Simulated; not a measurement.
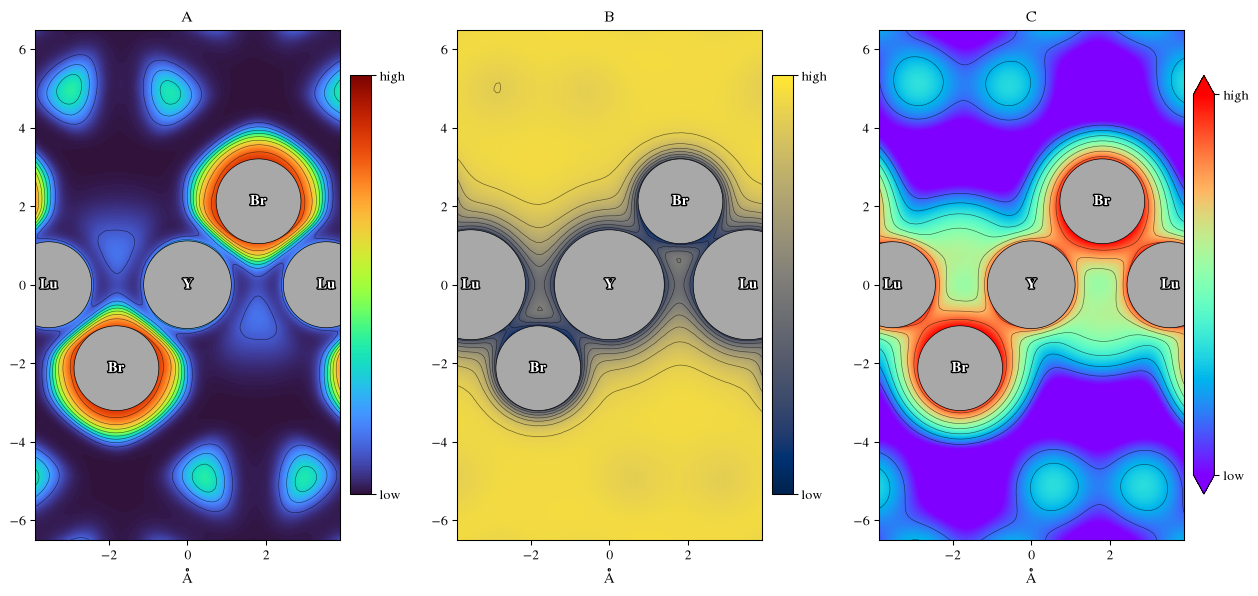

YLuBr$_{6}$: 3 fields on the (011) plane of the conventional cell, with unlabelled colour scales. Grey discs cover the atomic cores.

Space group P1; a cell that goes back to a database of computed crystals (as listed there, or changed since), not necessarily the ambient phase; started from the KCrF6-148 prototype, which need not be the ambient phase; changed on purpose from its base cell (shaken).

Level of theory: DFT, PBEsol, plane waves, PAW.

### Match the panels to the quantities (electron localisation function, electrostatic potential energy of an electron and valence pseudo-density).

Panel A: electron localisation function. Panel B: electrostatic potential energy of an electron (low next to the atoms, rising into the space between them). Panel C: valence pseudo-density. From the grid: Lu–Br (2.74 Å): the density is about 0.34 e/Å³ at the midpoint; the ELF is about 0.35 at the midpoint. Y–Br (2.79 Å): ρ at the midpoint is about 0.31 e/Å³; the ELF is about 0.35 at the midpoint (a largely ionic contact).

Timing: the PBEsol relaxation behind this (8 atoms in its input) needed 72 s on 4 threads of Arm Neoverse V2, with a peak memory of 0.89 GiB. Launch command: `dft run input.yaml --threads 4 --pin off --max-ram 4608MiB --backend cpu --events-out ev --progress --plain --runs-dir out`. The host was shared, and the program was a development build.
